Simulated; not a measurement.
## Electronic structure of C₄H₁₄I₂P₂Pt in real space

Input file:

```
crystal:
  periodic: [false, false, false]
  atoms:
    - {symbol: Pt, position_ang: [-0.003263, 0.000743, 0.034432]}
    - {symbol: I, position_ang: [2.642346, -0.244149, 0.147255]}
    - {symbol: P, position_ang: [0.234645, 2.301506, 0.032546]}
    - {symbol: C, position_ang: [1.041998, 3.014537, 1.509070]}
    - {symbol: C, position_ang: [1.138238, 2.993001, -1.397634]}
    - {symbol: H, position_ang: [-0.997153, 3.005991, -0.012916]}
    - {symbol: H, position_ang: [0.469388, 2.728527, 2.403559]}
    - {symbol: H, position_ang: [1.095121, 4.111993, 1.439523]}
    - {symbol: H, position_ang: [2.053799, 2.589993, 1.591253]}
    - {symbol: H, position_ang: [2.152092, 2.565422, -1.407636]}
    - {symbol: H, position_ang: [0.624211, 2.696134, -2.323594]}
    - {symbol: H, position_ang: [1.190031, 4.091169, -1.339394]}
    - {symbol: I, position_ang: [-2.646806, 0.245841, -0.109780]}
    - {symbol: P, position_ang: [-0.239102, -2.300293, 0.019871]}
    - {symbol: C, position_ang: [-1.240754, -3.019062, 1.369305]}
    - {symbol: C, position_ang: [-0.935994, -2.989822, -1.522527]}
    - {symbol: H, position_ang: [0.988574, -3.002403, 0.143920]}
    - {symbol: H, position_ang: [-0.802262, -2.729231, 2.335478]}
    - {symbol: H, position_ang: [-1.274240, -4.116870, 1.293040]}
    - {symbol: H, position_ang: [-2.257333, -2.602637, 1.308363]}
    - {symbol: H, position_ang: [-1.937656, -2.559509, -1.672578]}
    - {symbol: H, position_ang: [-0.297300, -2.692969, -2.367356]}
    - {symbol: H, position_ang: [-0.998566, -4.087903, -1.474201]}
basis:
  gaussian: {orbitals: def2-TZVP, initial_orbitals: start.molden}
hamiltonian: {xc: pbe0, dispersion: d4}
scf: {omitted_lower_state_checks: [starts]}
output: {orbitals: {seedname: orbitals}}
```

Run with:

```sh
dft run in.yaml --threads 6 --pin off --events-out ev --progress --plain --max-ram 7833MiB
```

Geometry: r2SCAN-D4/def2-SVP; core potentials replace the inner electrons of Pt and I.

These are results of an electronic-structure code, RKS PBE0-D4/def2-TZVP, not measurements.

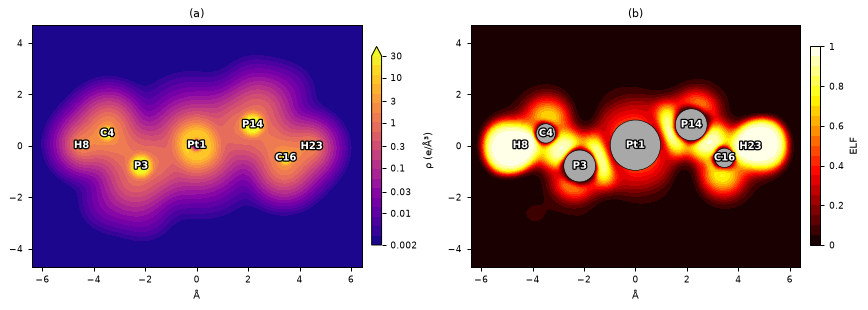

Figure 1. (a) electron density; (b) ELF on the plane of atoms Pt1, P3 and C4. Grey discs cover the atomic cores in the ELF map.

What does the map show?

- The section cuts through Pt, P, C and H sites.
- C–P (1.83 Å): ρ is about 1.2 e/Å³ halfway; the ELF peaks at about 0.95 between the atoms; a shared electron pair.
- P–Pt (2.31 Å): ρ is about 0.74 e/Å³ halfway; the ELF peaks at about 0.90 in the valence shell of P, 0.8 Å from its nucleus, and is about 0.50 at the midpoint.
- C–H (1.10 Å): ρ is about 1.9 e/Å³ halfway; the ELF climbs to about 1 towards the hydrogen, as it does in any bond to H; a covalent bond by its length.

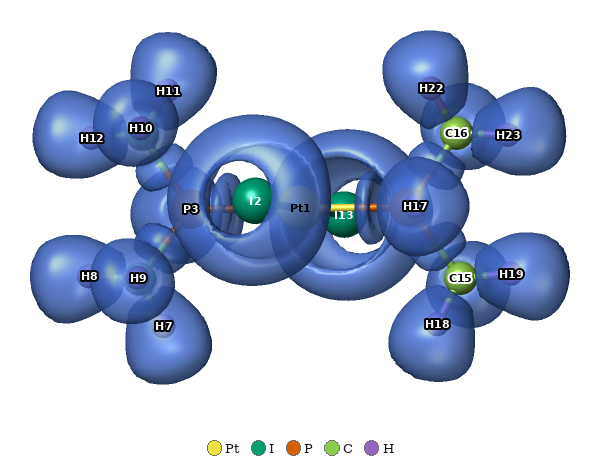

Figure 2. Isosurface of the electron localisation function at 0.75 (blue), seen across its widest extent. Only the valence region is drawn (cores and ρ < 0.01 e/Å³ removed).

Identify the bonds, lone pairs and shells in this picture.

The surface consists of four regions between bonded C–P atoms (shared pairs), 14 regions around hydrogen nuclei, two lobes of the valence shell of P pointing towards Pt (polar bonds) and two rings or bowls of non-bonding electrons around I.

Cost: the PBE0-D4/def2-TZVP single point behind this (23 atoms in its input) took 18 s of wall time on 6 threads of Intel Xeon at 2.7 GHz. The host was shared with other jobs. The program was a development build.
